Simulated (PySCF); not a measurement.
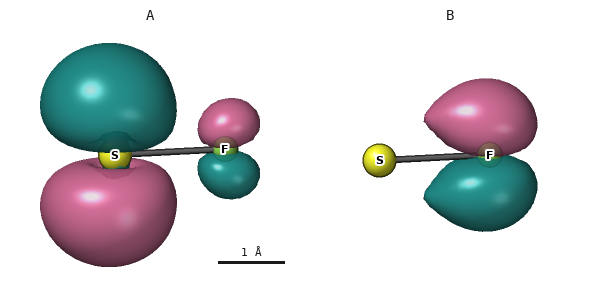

The picture shows: SF (charge −1). Two frontier orbitals, each drawn at the value that holds 80 % of its norm (teal and pink are the two phases), in no order; of a degenerate pair one member is drawn.

All numbers below come from PySCF, PBE0/aug-cc-pVDZ(-PP), non-relativistic Hamiltonian with scalar-relativistic core potentials where named, at a bond length of 1.741 Å.

Name the orbitals and rank them from lowest to highest energy.

Orbital B: π, occupied, −5.69 eV; mainly on F (90 %).
Orbital A: π, occupied, −0.09 eV; mainly on S (95 %).
